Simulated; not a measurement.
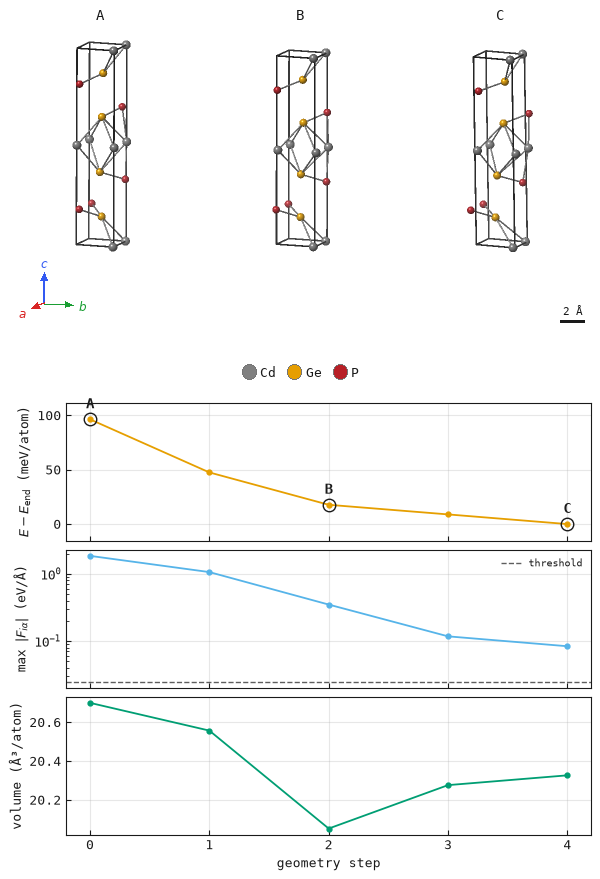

Frames of a relaxation of a crystal of CdGe₂P₂ (a generated structure, set up in P1) (coarse preliminary run), marked on the history of the run. Style: ball-and-stick. Shown: the cell of the calculation, slightly off an axis.

Level of theory: DFT PBE, scalar-relativistic, plane waves, PAW. (plane-wave cutoff 420 eV; k-point mesh 6 × 6 × 2; occupations gaussian; smearing width 0.2 eV; no spin polarisation; cell and atoms relaxed; force threshold 0.025 eV/Å; at most 60 steps)

What happens along the run?

The run was cut off at its time limit before the relaxation converged, so the last structure is only a point on the way. A P atom moves most relative to the cell: 0.73 Å along [−1 2 0]. Largest moves by element: P 0.73 Å, Ge 0.55 Å, Cd 0.22 Å. The drawn cell changes as follows: a 3.530 → 3.520 Å (−0.3 %), b 3.403 → 3.516 Å (+3.3 %), c 17.236 → 16.455 Å (−4.5 %), α 91.1° → 93.2°, β 90.7° → 90.9°; the volume changes by −1.8 %. Some distances before and after: Ge–P 2.209 → 2.567 Å, Cd–Ge 3.421 → 3.063 Å, Cd–Ge 3.537 → 3.883 Å, Cd–Ge 3.406 → 3.076 Å. Bond angles that change, for instance: Cd–P–P 157.2° → 175.5°, Ge–P–P 122.7° → 106.3°, Ge–P–P 121.4° → 105.3°. The space group stays P1 (No. 1). After 4 geometry steps the energy has fallen by 96.3 meV per atom. Largest force component: 1.8 eV/Å at the start, 0.084 eV/Å at the end. The pressure goes from 0.67 to −0.09 GPa. From step 0 to 2: a P atom moves most (0.40 Å), volume −3.1 %, energy −78.6 meV per atom. From step 2 to 4: Ge atoms move most (0.41 Å), volume +1.4 %, energy −17.7 meV per atom.

Run time: the PBE cell relaxation behind this (10 atoms in its input) was stopped at its time limit after 4.6 min of wall time on one thread of Intel Xeon Platinum 8488C (Sapphire Rapids), with a peak memory of 0.75 GiB. Command: `dft run input.yaml --threads 1 --pin off --max-ram 2048MiB --backend cpu --events-out ev --progress --plain --runs-dir out`. The host was shared, so the time is rough. The program was a development build.
